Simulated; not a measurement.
# Lattice vibrations of MoW along high-symmetry lines

MoW (space group Pm3̄m, No. 221), a = 3.172 Å. Frequencies computed with PBE from force constants that density-functional perturbation theory gave on 3 × 3 × 3 wavevectors, at the computed lattice constants. The density of states beside it is slightly smoothed.

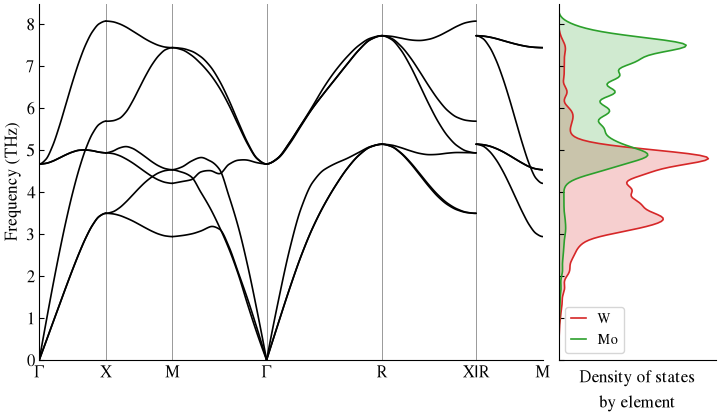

**What do the slopes of the acoustic branches at Γ tell?** The slopes of the acoustic branches next to Γ give speeds of sound towards X of 2.7 km/s for the two transverse waves and 5.6 km/s for the longitudinal one.

**How many atoms does the primitive cell hold, judging by the number of branches?** Two: there are 6 branches, three for each atom.

**What is the highest frequency on the path, in THz and in meV?** 8.07 THz, which is 33.4 meV.

**Which of the acoustic branches coincide along a line from Γ?** Along Γ–X, for example, the two lowest branches coincide: they are the transverse acoustic pair, which reaches 3.49 THz at X.

In the lowest 30 % of the frequency range W has 72 % of the density of states, in the highest quarter Mo has 93 %.

The structure was drawn up for calculations; no measured crystal of this kind stands behind it.

The run (DFPT phonons and electron-phonon coupling, PBE, MoW, 2 atoms, k-mesh 9×9×9, cutoff 420 eV, q-mesh 3×3×3, dense mesh 12×12×12) took 2.4 min on 4 threads of Intel Xeon Platinum 8375C at 2.90GHz (Ice Lake), shared host.
